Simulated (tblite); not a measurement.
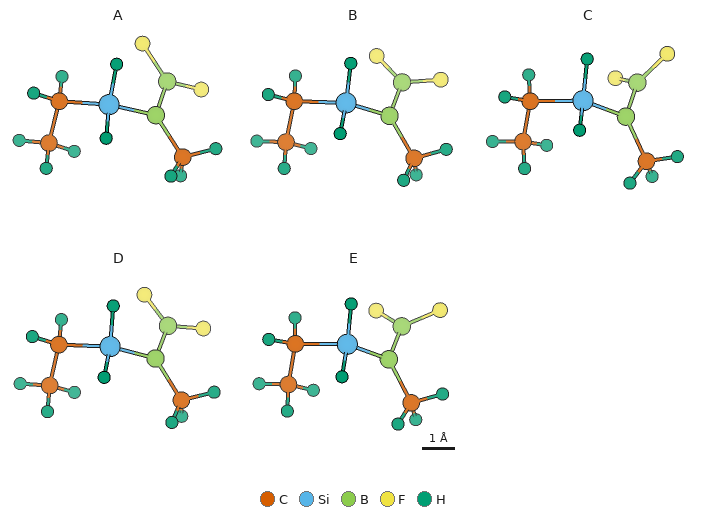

5 geometries from one relaxation of C3H10B2F2Si, in shuffled order. Style: ball-and-stick. Shown at a tilt.

The calculation used GFN2-xTB geometry optimisation, gas phase (tblite 0.8.0). 

**Order the frames from highest to lowest energy.**

A, D, B, E, C. They are steps 0, 43, 48, 59, 106, at +21.3 kcal/mol, +3.96 kcal/mol, +3.18 kcal/mol, +1.19 kcal/mol relative to the last. The atom that moves furthest after the best rigid fit is an F atom (1.52 Å). Largest moves by element: F 1.52 Å, H 0.51 Å, C 0.26 Å, Si 0.19 Å, B 0.09 Å. Near-neighbour distances that change, for instance: B–F 1.454 → 1.333 Å, C–Si 1.859 → 1.916 Å, C–H 1.123 → 1.089 Å, B–Si 1.943 → 1.976 Å. Among the angles between lasting bonds that change: B–Si–H 108.1° → 116.9°, F–B–F 119.6° → 110.9°, B–C–H 110.1° → 115.2°. Among other motions, groups turn about B–B by about 85°. Over 106 geometry steps the energy falls by 21.3 kcal/mol. The run took 0.92 s on 1 thread of Intel(R) Xeon(R) Platinum 8488C, on a shared host.
